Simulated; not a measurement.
# C₄H₇AlO₂: what the fields show

```yaml
atoms:
  - { symbol: C, position_ang: [-0.9988, -1.8262, 1.0434] }
  - { symbol: C, position_ang: [1.9062, 0.8382, 2.0546] }
  - { symbol: C, position_ang: [1.1585, 2.0187, 1.9490] }
  - { symbol: C, position_ang: [0.0454, 2.1064, 1.1021] }
  - { symbol: Al, position_ang: [0.2656, -0.5810, 0.2320] }
  - { symbol: O, position_ang: [1.6707, -0.2457, 1.4316] }
  - { symbol: O, position_ang: [-0.4036, 1.1680, 0.3698] }
  - { symbol: H, position_ang: [-0.5778, -2.8431, 1.1315] }
  - { symbol: H, position_ang: [-1.9231, -1.9225, 0.4470] }
  - { symbol: H, position_ang: [-1.3017, -1.5142, 2.0583] }
  - { symbol: H, position_ang: [0.8805, -0.7697, -1.2205] }
  - { symbol: H, position_ang: [2.7815, 0.8254, 2.7306] }
  - { symbol: H, position_ang: [1.4554, 2.8920, 2.5317] }
  - { symbol: H, position_ang: [-0.5041, 3.0647, 1.0486] }
```

Geometry: r2SCAN-D4/def2-SVP.

Theory: isolated molecule in a Gaussian basis; Kohn-Sham density functional theory, functional PBE0.

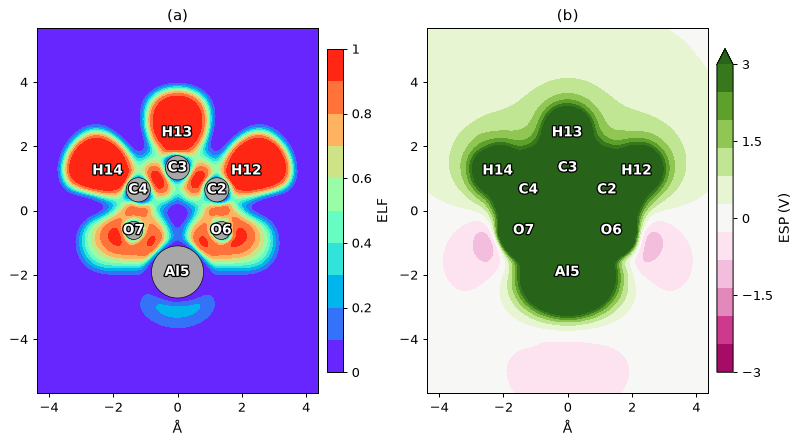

Figure 1. (a) electron localisation function; (b) electrostatic potential on the plane of atoms C2, C3 and H13. Grey discs cover the atomic cores in the ELF map.

Question: What do the fields say about this system?

Answer: The section cuts through C, Al, O and H sites. C–O (1.27 Å): the ELF peaks at about 0.85 between the atoms; a short, strongly polar bond. C–C (1.40 Å): the ELF peaks at about 0.95 between the atoms, as expected for localised, covalent bonding. Al–O (1.88 Å): the ELF peaks at about 0.90 in the valence shell of O, 0.7 Å from its nucleus, and is about 0.50 at the midpoint. C–H (1.09 Å): the ELF climbs to about 1 towards the hydrogen, as it does in any bond to H; an ordinary covalent bond to hydrogen. The ELF also peaks beside O7 and O6, away from the bonds: lone-pair regions. In this plane, outside the dense part of the molecule, the potential is most negative (−1.2 V) near O6 and O7.

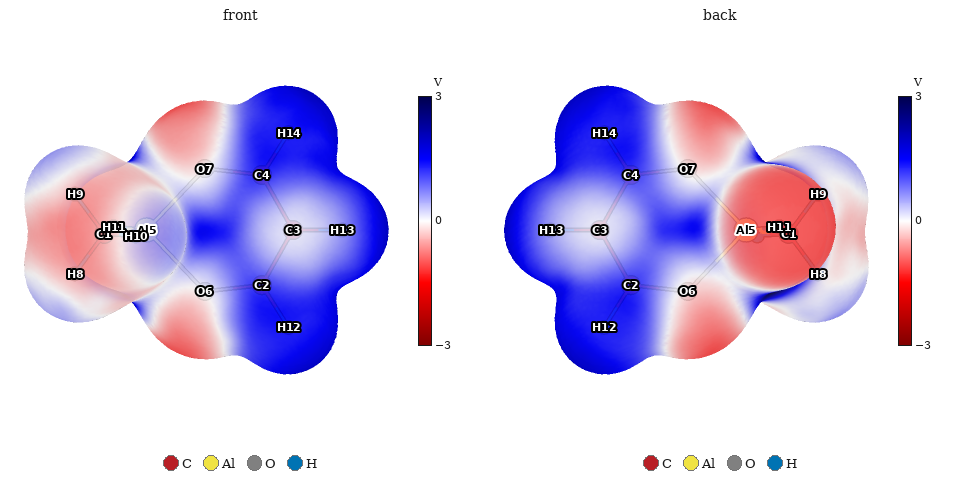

Figure 2. The electrostatic potential painted on the density surface at 0.004 e/bohr³, seen from the front and from behind; the colour scale runs from red (negative) to blue (positive).

Question: Which sites attract a positive test charge, and which a negative one?

Answer: A positive charge is drawn to the negative regions and a negative charge to the positive ones. The most negative region (about −1.0 V) lies over O6, O7 and H11, the most positive (about +2.7 V) over Al5.

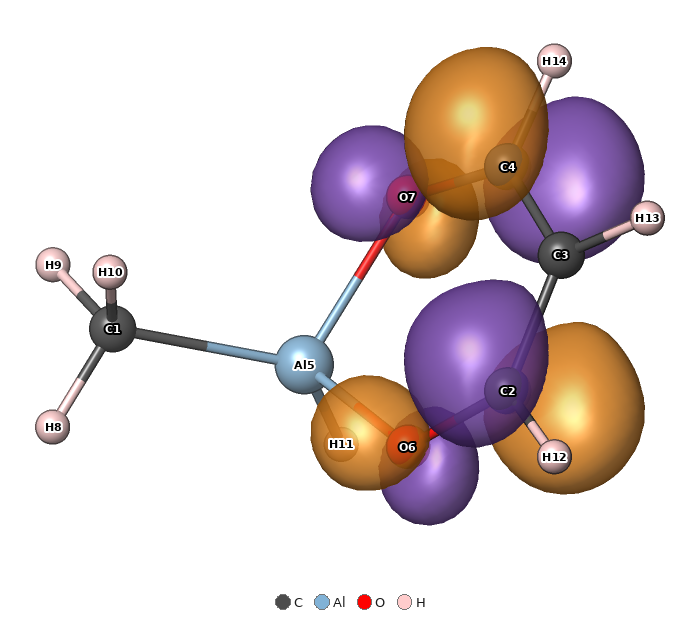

Figure 3. The LUMO at ±0.15 Å⁻³ᐟ² (orange and purple are the two phases), seen at a tilt.

Question: Where does this orbital lie, and at what energy?

Answer: By Hirshfeld shares it lies mainly on C2 (about 25 %), C4 (about 25 %), O7 (about 15 %) and O6 (about 15 %). Its energy is −2.50 eV.

The run behind this (14 atoms in its input) took 5.7 s of wall time on 4 threads of Arm Neoverse V1. Launch command: `dft run input.yaml --threads 4 --pin off --max-ram 7830MiB --events-out events.jsonl --progress --plain --runs-dir runs`. The host was shared, and the program was a development build.
